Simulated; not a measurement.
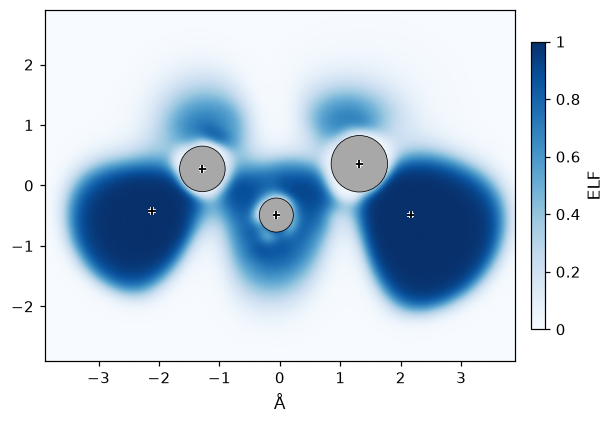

The ELF on a plane through atoms (crosses mark nuclei in the plane; grey discs cover the cores).

All numbers below come from RKS PBE0-D4/def2-TZVPP.

Candidates:
A. CH6BClO
B. GaH6NO
C. H5NSi···CH4O

> Which candidate gave the map?

Candidate A: CH6BClO on the plane of atoms B1, O2 and C3, which holds B, O, C and H. C–O (1.44 Å): the ELF peaks at about 0.90 between the atoms; a shared but strongly polarised pair. B–O (1.61 Å): the ELF peaks at about 0.90 between the atoms; a polar covalent bond.

Cost: 3 timed runs behind this (PBE0-D4/def2-TZVPP; inputs of 9 to 13 atoms) took 3.9 to 7 s of wall time each, on 4 threads of Intel Xeon at 2.5 GHz. The hosts were shared, and the program was a development build.
